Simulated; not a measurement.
# O on a two-dimensional sheet of ZnO of the honeycomb type: a line through a two-coordinate scan

One line of a two-coordinate grid on O on a two-dimensional sheet of ZnO of the honeycomb type (2 atoms of substrate and one adsorbate in a 1 × 1 cell): position of O3 along the long diagonal of the hexagonal surface cell, from above Zn1 is varied, at height of O3 above the plane of Zn1 = 0.87 Å.

Computed with an electronic-structure code (DFT PBE+D3(BJ), scalar-relativistic, plane waves, PAW, unless a step's input says otherwise).

22 further runs of the same task are left out: 22 set aside as unsound or not needed. Runs told in other sessions of the task aren't counted.

## Step 1: The starting structure

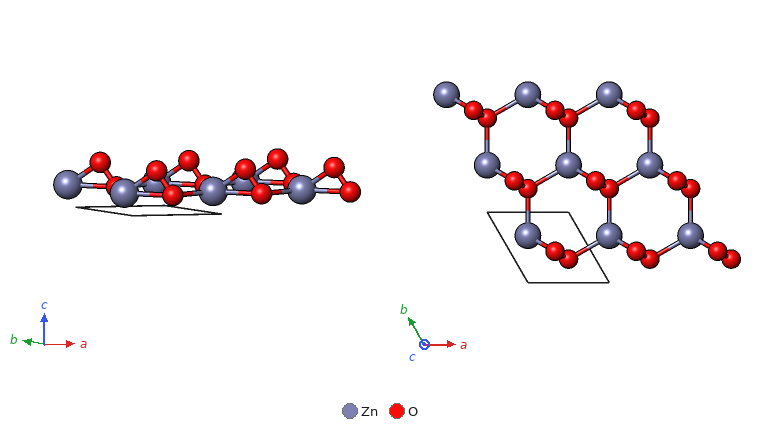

The starting structure, seen from the side (left, normal up) and from above (right) (zinc blue, oxygen red; 3×3 surface cells (two deep in side views), with atoms on the cell's edges repeated; the outline under the slab is one cell, and the vacuum is left out).

As a file:

```
CELL_PARAMETERS angstrom
3.27185 0.00000 0.00000
-1.63593 2.83351 0.00000
0.00000 0.00000 17.00000
ATOMIC_POSITIONS crystal
Zn 0.33333 0.66667 0.23529
O 0.66667 0.33333 0.23529
O 0.55556 0.44444 0.28647
```

This is the geometry of the first run shown, built on a cell relaxed beforehand with the same method.

## Step 2: The scan

Atoms count from 1 in the order of the input.

O is moved along a line over the surface and along the normal, above a rigid substrate.

First coordinate, position of O3 along the long diagonal of the hexagonal surface cell, from above Zn1: 9 values from 0.00 to 5.04 Å, periodic. Second coordinate, height of O3 above the plane of Zn1: 8 values from −0.30 to 3.63 Å.

Nothing else is relaxed. Points are written as (first, second).

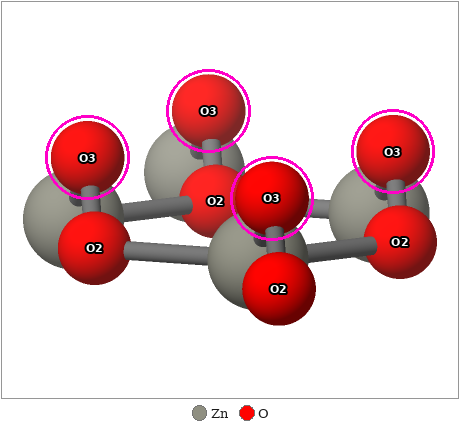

The geometry at (1.26 Å, 0.87 Å). Rings mark the moved atoms.

## Step 3: Point (1.26 Å, 0.87 Å)

A dipole layer in the vacuum cancels the field that periodic copies would set up if the slab's two faces differ.

input.yaml

```yaml
crystal:
  lattice:
    - [3.2718507662, 0.0, 0.0]
    - [-1.6359253831, 2.8335058809, 0.0]
    - [0.0, 0.0, 17.0]
  atoms:
    - { symbol: Zn, position: [0.3333333333, 0.6666666667, 0.2352941176] }
    - { symbol: O, position: [0.6666666667, 0.3333333333, 0.2352941176] }
    - { symbol: O, position: [0.5555555556, 0.4444444444, 0.2864705882], spin: 2.0 }
basis:
  ecutwfc: 420
kpoints:
  mp_grid: { grid: [9, 9, 1] }
hamiltonian:
  xc: pbe
  pseudopotentials: { kind: paw, paw: { folder: soft_1 } }
  dispersion: d3bj
scf:
  occupations: { method: gaussian, width: 0.05 }
output:
  forces: true
  eigenvalues: true
  populations: true
magnetization:
  spin_polarized: true
efield:
  axis: 3
  dipole_correction: true
  ramp_width: 0.04
```

Command:

```console
> dft run input.yaml --threads 1 --pin off --max-ram 3072MiB --backend cpu --events-out ev --progress --plain --runs-dir out
```

The log of the run (excerpt; [...] marks lines left out):

```text
Warning: RAYON_NUM_THREADS=1 ignored (pool sized by the plan → 1); use --threads N
[...]
Pseudopotentials: kind: paw
Pseudopotential: Zn, paw, valence charge 12, recommended cutoff 420 eV (normal), <dir>
Pseudopotential: O, paw, valence charge 6, recommended cutoff 420 eV (normal), <dir>
Functional definition: PBE
[...]
Crystal: 3 atoms, lattice volume = 157.604 Å³
Basis set: ecut = 420 eV, 3153 PW (Γ), exchange–correlation on 48×48×240 points (8 copies of the dense FFT grid, shifted against one another)
Bands: 17, of which v1, the nominal top of the filled ones, is band 12 counted from 1 (11 counted from 0)
Symmetry: 2 space group operations
k-points: 25 of 81 (time reversal used)
[...]
Starting moments: Σ|m| = 2 μB on 1 of 3 sites
[...]
SCF iter   1: F=—  HF=-4444.084186 eV  |F-HF|=—  |Δ(HF+E_count)|=         —  Δρ=8.18e-2 (↑3.87e-2 ↓8.18e-2)  dr2=1.03e1  dr2_m=3.06e0  M=0.000 μB ∫|m|=0.298 μB  β_m=0.30  ethr=3.10e-3  p=0.000 e·Å  D=2.00e-6 V/Å  ΔV_dip=-0.00 eV  dr2_dipole=2.56e-1  V_vac-E_F(+/−)=4.89/4.89 eV  ⟨swp⟩=7.8  [...]
spin=Collinear: LDOS preconditioning applied to the charge; magnetization (m = ρ↑ − ρ↓) channel mixes plain (no charge-response kernel on spin).
[...]
spin-set hold released at iteration 7 (site moments contracting): the magnetisation degrees of freedom join the quasi-Newton model from the next iteration; the mixer history was flushed
[...]
density mixer auto → msr1: a metal under ldos (density of states about μ 0.91 of a free-electron gas's, 10 screened modes)
[...]
WARN: the starting moments were not kept: the SCF closed with an absolute magnetisation of 2.0e-5 μB, where they sum to 2 μB in size (1 site). That is at most 0.1 of that sum. Measured as dr2_m measures the in/out step, that magnetisation stands 5.1e-11 eV from none, at or under the [...]
SCF converged after 19 iterations
Magnetization: -0.0000 μB (12.0000 up, 12.0000 down)
Absolute magnetization: 0.0000 μB (∫|ρ↑−ρ↓|, with the PAW one-centre terms)
Spin contamination: 0.0000 ħ² per cell (⟨S²⟩ above its minimum at these occupations)
Per-site moments (μB) at R_I (Å): [(3.3559408618761865e-7, 0.6313847176340041), (6.930034004266353e-7, 0.44300690132083276), (4.316800365510883e-7, 0.44300690132083276)]
Free energy (F): -4442.433636 eV
[...]
E sigma→0 (E₀):  -4442.433114 eV
Entropy (-TS):   -0.001044 eV (-0.348 meV/atom)
Fermi energy:    -1.370678 eV
Dipole field:    D = -0.121408 V/Å  (p = -0.105743 e·Å, saw-weighted, corrected)
Work function:   Φ+ = 5.1068 eV   Φ− = 3.0428 eV
Levels:          The Fermi level and band energies are counted from a zero that moves with the ramp; work functions are not
[...]
--- Forces (eV/Å), atoms counted from 1 ---
  atom   1  Zn   -10.44427311     6.03000389    -7.55742161
  atom   2  O     17.55411170   -10.13487112   -27.59685520
  atom   3  O     -7.10983686     4.10486622    35.15426377
[...]
--- Band table (eV; the first three rows and the last of 50) ---
  k-point 0 ↑: bands = ["-33.8998", "-17.6841", "-13.7994", "-13.7256", "-12.7831", "-9.3682", "-9.2107", "-8.7408", "-7.1900", "-7.0590", "-2.9173", "-2.6414", "-1.4802", "1.3770", "2.2787", "3.2522", "3.8310"]
[...]
--- Löwdin populations: 3 sites ---
  site symbol       q [e]    m [muB]
     0     Zn     10.5283    -0.0000
     1      O      6.5152     0.0000
     2      O      6.5170     0.0000
  spilling = 0.018315 (of n_electrons = 24.000000)
```

It took 25 s on 1 thread of Arm Neoverse V2, shared host; peak memory 0.41 GiB.

This gives work function 5.11 eV (top face), 3.04 eV (bottom face); dipole along +c -0.106 e·Å per cell.

## Step 4: Point (1.89 Å, 0.87 Å)

Changes to input.yaml since step 3:

```diff
@@ -8,3 +8,3 @@
     - { symbol: O, position: [0.6666666667, 0.3333333333, 0.2352941176] }
-    - { symbol: O, position: [0.5555555556, 0.4444444444, 0.2864705882], spin: 2.0 }
+    - { symbol: O, position: [0.6666666667, 0.3333333333, 0.2864705882], spin: 2.0 }
 basis:
```

Command:

```console
> dft run input.yaml --threads 1 --pin off --max-ram 3072MiB --backend cpu --events-out ev --progress --plain --runs-dir out
```

The log of the run (excerpt; [...] marks lines left out):

```text
Warning: RAYON_NUM_THREADS=1 ignored (pool sized by the plan → 1); use --threads N
[...]
[... 4 set-up lines as earlier in the session ...]
[...]
Crystal: 3 atoms, lattice volume = 157.604 Å³
Basis set: ecut = 420 eV, 3153 PW (Γ), exchange–correlation on 48×48×240 points (8 copies of the dense FFT grid, shifted against one another)
Bands: 17, of which v1, the nominal top of the filled ones, is band 12 counted from 1 (11 counted from 0)
Symmetry: 6 space group operations
k-points: 12 of 81 (time reversal used)
[...]
Starting moments: Σ|m| = 2 μB on 1 of 3 sites
[...]
E sigma→0 (E₀):  -4429.519590 eV
Entropy (-TS):   -0.004736 eV (-1.579 meV/atom)
Fermi energy:    -0.648597 eV
Dipole field:    D = 0.003376 V/Å  (p = 0.002940 e·Å, saw-weighted, corrected)
Work function:   Φ+ = 3.4606 eV   Φ− = 3.5180 eV
Levels:          The Fermi level and band energies are counted from a zero that moves with the ramp; work functions are not
[...]
--- Forces (eV/Å), atoms counted from 1 ---
  atom   1  Zn    -0.00000000    -0.00000000    -3.86313702
  atom   2  O     -0.00000000    -0.00000000  -120.46924567
  atom   3  O      0.00000000     0.00000000   124.33231654
[...]
--- Band table (eV; the first three rows and the last of 24) ---
  k-point 0 ↑: bands = ["-42.2092", "-18.5616", "-18.5616", "-17.3654", "-13.3209", "-9.7813", "-9.7813", "-9.4096", "-9.0161", "-9.0161", "-2.1305", "-1.0415", "-1.0415", "0.3392", "2.1825", "3.0619", "3.4258"]
[...]
--- Löwdin populations: 3 sites ---
  site symbol       q [e]    m [muB]
     0     Zn     10.9687     0.0759
     1      O      6.2292     0.3917
     2      O      6.2229     0.4470
  spilling = 0.024134 (of n_electrons = 24.000000)
```

It took 10 s on 1 thread of Arm Neoverse V2, shared host; peak memory 0.37 GiB.

From the log: work function 3.46 eV (top face), 3.52 eV (bottom face).

## Step 5: Grid point (2.52 Å, 0.87 Å)

Changes to input.yaml since step 4:

```diff
@@ -8,3 +8,3 @@
     - { symbol: O, position: [0.6666666667, 0.3333333333, 0.2352941176] }
-    - { symbol: O, position: [0.6666666667, 0.3333333333, 0.2864705882], spin: 2.0 }
+    - { symbol: O, position: [0.7777777778, 0.2222222222, 0.2864705882], spin: 2.0 }
 basis:
```

Command:

```console
> dft run input.yaml --threads 1 --pin off --max-ram 3072MiB --backend cpu --events-out ev --progress --plain --runs-dir out
```

The log of the run (excerpt; [...] marks lines left out):

```text
Warning: RAYON_NUM_THREADS=1 ignored (pool sized by the plan → 1); use --threads N
[...]
[... 4 set-up lines as earlier in the session ...]
[...]
Crystal: 3 atoms, lattice volume = 157.604 Å³
Basis set: ecut = 420 eV, 3153 PW (Γ), exchange–correlation on 48×48×240 points (8 copies of the dense FFT grid, shifted against one another)
Bands: 17, of which v1, the nominal top of the filled ones, is band 12 counted from 1 (11 counted from 0)
[... 1 set-up line as earlier in the session ...]
k-points: 25 of 81 (time reversal used)
[...]
Starting moments: Σ|m| = 2 μB on 1 of 3 sites
[...]
SCF iter   1: F=—  HF=-4445.153649 eV  |F-HF|=—  |Δ(HF+E_count)|=         —  Δρ=7.93e-2 (↑3.92e-2 ↓7.93e-2)  dr2=9.62e0  dr2_m=3.01e0  M=0.000 μB ∫|m|=0.319 μB  β_m=0.30  ethr=3.10e-3  p=0.000 e·Å  D=2.00e-6 V/Å  ΔV_dip=-0.00 eV  dr2_dipole=2.18e-1  V_vac-E_F(+/−)=4.97/4.97 eV  ⟨swp⟩=7.8  [...]
WARN: the starting moments were not kept: the SCF closed with an absolute magnetisation of 4.3e-5 μB, where they sum to 2 μB in size (1 site). That is at most 0.1 of that sum. Measured as dr2_m measures the in/out step, that magnetisation stands 8.5e-10 eV from none, at or under the [...]
Free energy (F): -4443.770119 eV
[...]
E sigma→0 (E₀):  -4443.769486 eV
Entropy (-TS):   -0.001266 eV (-0.422 meV/atom)
Fermi energy:    -1.327855 eV
Dipole field:    D = -0.114119 V/Å  (p = -0.099395 e·Å, saw-weighted, corrected)
Work function:   Φ+ = 4.9881 eV   Φ− = 3.0481 eV
Levels:          The Fermi level and band energies are counted from a zero that moves with the ramp; work functions are not
[...]
--- Forces (eV/Å), atoms counted from 1 ---
  atom   1  Zn     1.29371229    -0.74692514    -1.24984356
  atom   2  O    -17.30863387     9.99314443   -29.10759918
  atom   3  O     16.01492207    -9.24621957    30.35742668
[...]
--- Band table (eV; the first three rows and the last of 50) ---
  k-point 0 ↑: bands = ["-33.7720", "-16.9940", "-13.8498", "-13.0080", "-11.8402", "-9.6180", "-9.0360", "-8.9136", "-7.5357", "-7.2913", "-2.8686", "-1.4165", "-1.3287", "1.2843", "2.1147", "3.2697", "3.6849"]
[...]
--- Löwdin populations: 3 sites ---
  site symbol       q [e]    m [muB]
     0     Zn     10.5248     0.0000
     1      O      6.4972    -0.0000
     2      O      6.5702    -0.0000
  spilling = 0.016996 (of n_electrons = 24.000000)
```

Wall time 30 s (1 thread of Arm Neoverse V2, shared host); peak memory 0.41 GiB.

This gives work function 4.99 eV (top face), 3.05 eV (bottom face); dipole along +c -0.099 e·Å per cell.

## Step 6: The run at (3.78 Å, 0.87 Å)

Changes to input.yaml since step 5:

```diff
@@ -8,3 +8,3 @@
     - { symbol: O, position: [0.6666666667, 0.3333333333, 0.2352941176] }
-    - { symbol: O, position: [0.7777777778, 0.2222222222, 0.2864705882], spin: 2.0 }
+    - { symbol: O, position: [1.0, 0.0, 0.2864705882], spin: 2.0 }
 basis:
```

Command:

```console
> dft run input.yaml --threads 1 --pin off --max-ram 3072MiB --backend cpu --events-out ev --progress --plain --runs-dir out
```

The log of the run (excerpt; [...] marks lines left out):

```text
Warning: RAYON_NUM_THREADS=1 ignored (pool sized by the plan → 1); use --threads N
[...]
[... 4 set-up lines as earlier in the session ...]
[...]
Crystal: 3 atoms, lattice volume = 157.604 Å³
Basis set: ecut = 420 eV, 3153 PW (Γ), exchange–correlation on 48×48×240 points (8 copies of the dense FFT grid, shifted against one another)
Bands: 17, of which v1, the nominal top of the filled ones, is band 12 counted from 1 (11 counted from 0)
[... 1 set-up line as earlier in the session ...]
k-points: 12 of 81 (time reversal used)
[...]
Starting moments: Σ|m| = 2 μB on 1 of 3 sites
[...]
E sigma→0 (E₀):  -4448.191779 eV
Entropy (-TS):   -0.002821 eV (-0.940 meV/atom)
Fermi energy:    -2.994409 eV
Dipole field:    D = -0.159229 V/Å  (p = -0.138684 e·Å, saw-weighted, corrected)
Work function:   Φ+ = 6.8652 eV   Φ− = 4.1583 eV
Levels:          The Fermi level and band energies are counted from a zero that moves with the ramp; work functions are not
[...]
--- Forces (eV/Å), atoms counted from 1 ---
  atom   1  Zn    -0.00000000     0.00000000     0.97466965
  atom   2  O      0.00000000     0.00000000    -2.74610520
  atom   3  O     -0.00000000    -0.00000000     1.77130265
[...]
--- Band table (eV; the first three rows and the last of 24) ---
  k-point 0 ↑: bands = ["-23.9962", "-19.5003", "-11.2313", "-11.2313", "-9.1358", "-9.1358", "-9.0817", "-6.8982", "-5.5009", "-5.5009", "-5.4705", "-4.8034", "-4.8034", "-0.5334", "1.5034", "2.6489", "3.6058"]
[...]
--- Löwdin populations: 3 sites ---
  site symbol       q [e]    m [muB]
     0     Zn     10.4151     0.0620
     1      O      6.8590     0.7092
     2      O      6.5649     1.2388
  spilling = 0.006707 (of n_electrons = 24.000000)
```

Run time: 8.7 s. Hardware: 1 thread of Arm Neoverse V2, shared host; peak memory 0.36 GiB.

This gives work function 6.87 eV (top face), 4.16 eV (bottom face); dipole along +c -0.139 e·Å per cell.

## Step 7: Grid point (4.41 Å, 0.87 Å)

Changes to input.yaml since step 6:

```diff
@@ -8,3 +8,3 @@
     - { symbol: O, position: [0.6666666667, 0.3333333333, 0.2352941176] }
-    - { symbol: O, position: [1.0, 0.0, 0.2864705882], spin: 2.0 }
+    - { symbol: O, position: [1.1111111111, -0.1111111111, 0.2864705882], spin: 2.0 }
 basis:
@@ -23,2 +23,6 @@
   populations: true
+  write_density: true
+  write_potential: true
+  elf: true
+  volumetric_format: npy
 magnetization:
```

Command:

```console
> dft run input.yaml --threads 1 --pin off --max-ram 3072MiB --backend cpu --events-out ev --progress --plain --runs-dir out
```

The log of the run (excerpt; [...] marks lines left out):

```text
Warning: RAYON_NUM_THREADS=1 ignored (pool sized by the plan → 1); use --threads N
[...]
[... 4 set-up lines as earlier in the session ...]
[...]
Crystal: 3 atoms, lattice volume = 157.604 Å³
Basis set: ecut = 420 eV, 3153 PW (Γ), exchange–correlation on 48×48×240 points (8 copies of the dense FFT grid, shifted against one another)
Bands: 17, of which v1, the nominal top of the filled ones, is band 12 counted from 1 (11 counted from 0)
[... 1 set-up line as earlier in the session ...]
k-points: 25 of 81 (time reversal used)
[...]
Starting moments: Σ|m| = 2 μB on 1 of 3 sites
[...]
SCF iter   1: F=—  HF=-4448.377077 eV  |F-HF|=—  |Δ(HF+E_count)|=         —  Δρ=6.63e-2 (↑4.36e-2 ↓6.63e-2)  dr2=1.33e1  dr2_m=1.47e0  M=0.771 μB ∫|m|=0.853 μB  β_m=0.30  ethr=3.10e-3  p=0.000 e·Å  D=2.00e-6 V/Å  ΔV_dip=-0.00 eV  dr2_dipole=2.93e-1  V_vac-E_F(+/−)=7.30/7.30 eV  ⟨swp⟩=6.9  [...]
WARN: The output density's exchange-correlation potential varies sharply where the density is thin. Do not read a vacuum level from v_tot or v_xc, or from such a field of the output density. On a cell that repeats whose density bears no net charge and no dipole along the vacuum's axis use [...]
Free energy (F): -4446.575406 eV
[...]
E sigma→0 (E₀):  -4446.573988 eV
Entropy (-TS):   -0.002836 eV (-0.945 meV/atom)
Fermi energy:    -2.179352 eV
Dipole field:    D = -0.165875 V/Å  (p = -0.144473 e·Å, saw-weighted, corrected)
Work function:   Φ+ = 6.1033 eV   Φ− = 3.2835 eV
Levels:          The Fermi level and band energies are counted from a zero that moves with the ramp; work functions are not
[...]
--- Forces (eV/Å), atoms counted from 1 ---
  atom   1  Zn     9.65884258    -5.57653536    -5.21389376
  atom   2  O     -1.10113027     0.63573786    -2.19411439
  atom   3  O     -8.55769904     4.94078985     7.40795761
[...]
--- Band table (eV; the first three rows and the last of 50) ---
  k-point 0 ↑: bands = ["-24.4556", "-19.3283", "-12.2702", "-11.1507", "-10.3100", "-9.5143", "-9.3659", "-6.7463", "-6.2030", "-5.9325", "-4.6590", "-3.0558", "-2.3828", "-0.6261", "1.3712", "2.5963", "3.6943"]
[...]
--- Löwdin populations: 3 sites ---
  site symbol       q [e]    m [muB]
     0     Zn     10.3639    -0.0089
     1      O      6.8264     0.1494
     2      O      6.6075     0.3025
  spilling = 0.008430 (of n_electrons = 24.000000)
```

Wall time 25 s (1 thread of Arm Neoverse V2, shared host); peak memory 0.42 GiB.

Read from this run: work function 6.10 eV (top face), 3.28 eV (bottom face); dipole along +c -0.144 e·Å per cell.

Per atom:

| atom | moment in the atom's sphere (μB) | Löwdin electrons |
| --- | --- | --- |
| Zn1 | -0.01 | 10.36 |
| O2 | 0.13 | 6.83 |
| O3 | 0.23 | 6.61 |

The Löwdin counts miss 0.20 of the 24 electrons, which the atomic orbitals do not span, so they are no charges.

Axes a, b and c in the maps are those of this run's conventional cell (a, b, c = 5.667, 3.272, 17.000 Å).

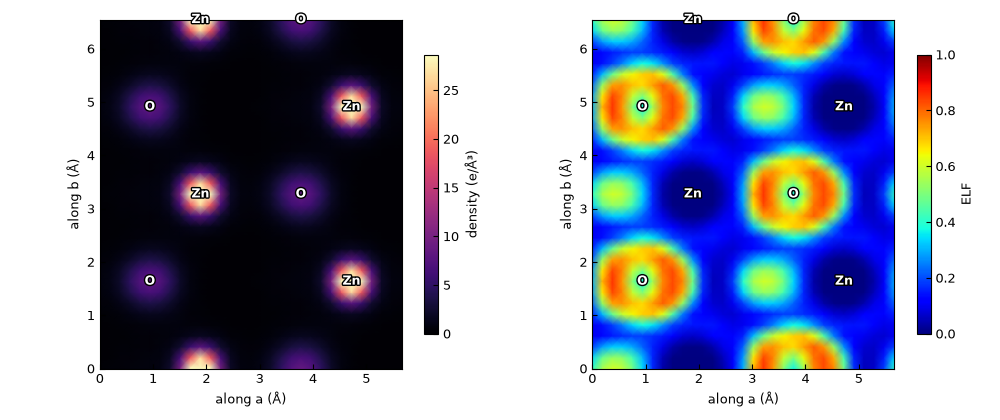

Density (left) and ELF (right) in a lattice plane of the grid's cell (edges 5.67 and 3.27 Å, at 0.235 of the third edge), which holds Zn and O. Only atoms in the plane are labelled; the density scale stops at 28.66 e/Å³. Both are smooth fields of the valence electrons: close to the nuclei they are not physical.

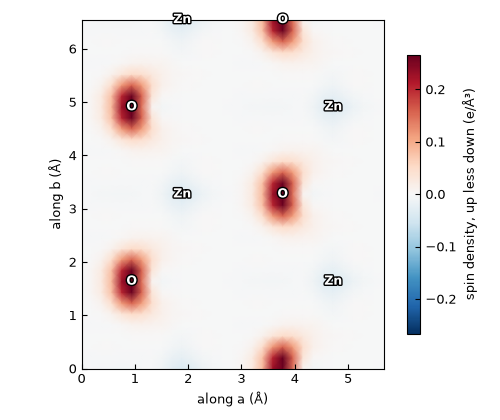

Spin density in a lattice plane of the grid's cell (edges 5.67 and 3.27 Å, at 0.235 of the third edge), which holds Zn and O.

Maxima of ELF outside the ion cores: 0.89 beside O, off the lines to its neighbours, 0.6 Å from O.

## Step 8: What came out

| position of O3 along the long diagonal of the hexagonal surface cell, from above Zn1 (Å) | step | energy (eV) | slope (eV per Å) | band gap on the k-mesh (eV) | magnetic moment (μB per cell) | dipole moment (e·Å) |
| --- | --- | --- | --- | --- | --- | --- |
| 1.26 | 3 | 5.90 | 8.2 | 0.00 | 0.00 | −0.106 |
| 1.89 | 4 | 18.82 | 0.0 | 0.00 | 0.91 | 0.003 |
| 2.52 | 5 | 4.57 | −18.5 | 0.00 | 0.00 | −0.099 |
| 3.15 | – | 0.00 | −0.3 | 0.80 | 0.00 | −0.174 |
| 3.78 | 6 | 0.14 | 0.0 | 0.00 | 2.00 | −0.139 |
| 4.41 | 7 | 1.76 | 9.9 | 0.00 | 0.44 | −0.144 |

Energies count from the lowest point of the line. Rows without a step come from runs not printed here or follow by symmetry. Slopes come from the forces (and the stress, where the cell changes), not from differences of energies.

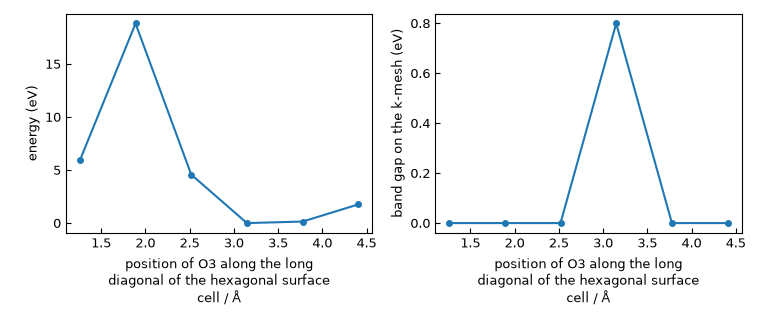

Energy and band gap on the k-mesh along the line.

What this shows: The lowest point computed on the line is at 3.15 Å. The highest point computed, at 1.89 Å, lies 18.82 eV above the lowest. The gap on the mesh reads zero on part of the line; semilocal functionals close small gaps early. This is one cut through a surface in two coordinates; the map's lowest point lies off it. Between some neighbouring points the energy changes steeply, from close contacts of the rigid frames or a change of state; the map doesn't tell which. The host is rigid and the atom is kept to this plane, so wells and barriers of the map are not those of diffusion. The gap on the mesh closes on part of the grid. Where forces pass 15 eV/Å atoms stand far too close, the PAW spheres overlap strongly and those numbers are rough.
